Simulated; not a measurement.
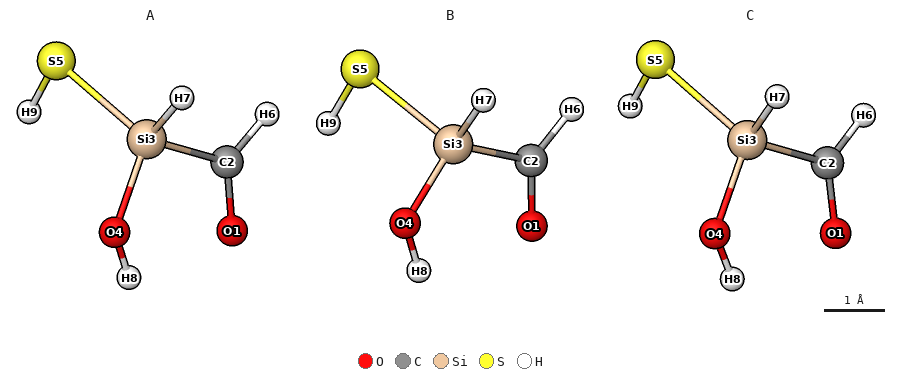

3 geometries from one relaxation of CH₄O₂SSi, in shuffled order. The picture is a ball-and-stick view, seen at a tilt.

The run was meant to prepare an end point of a later path (torsion) calculation, from a guessed geometry; whether the relaxed structure still is that end point isn't judged here.

All numbers below come from RKS CAM-B3LYP-D4/6-31G. Set-up: no spin polarisation; force threshold 0.015 eV/Å; at most 40 steps.

Q: Order the frames from highest to lowest energy.

A: B, A, C. They are steps 0, 3, 9, at +62.6 kJ/mol, +2.53 kJ/mol relative to the last. H9 moves most after the best rigid fit: 0.32 Å. Largest moves by element: H 0.32 Å, O 0.24 Å, S 0.18 Å, Si 0.15 Å, C 0.08 Å. Near-neighbour distances that change, for instance: C2–Si3 1.850 → 1.937 Å, Si3–O4 1.638 → 1.705 Å, Si3–S5 2.159 → 2.214 Å, O1–C2 1.199 → 1.237 Å. Among the angles between lasting bonds that change: C2–Si3–O4 117.1° → 101.8°, O4–Si3–S5 103.8° → 115.4°, Si3–O4–H8 109.6° → 119.4°. After 8 accepted moves (9 points after the start) the energy has fallen by 62.6 kJ/mol. Largest force component: 3.6 eV/Å at the start, 0.0095 eV/Å at the end. The line search rejected the trial step at point 2 of the run, counted from 0.

Run time: the CAM-B3LYP-D4/6-31G relaxation behind this (9 atoms in its input) needed 48 s of wall time on one thread (processor not recorded). The command was `dft run input.yaml --threads 1 --pin off --max-ram 2048MiB --backend cpu --events-out ev --progress --plain --runs-dir out`. The program was a development build.
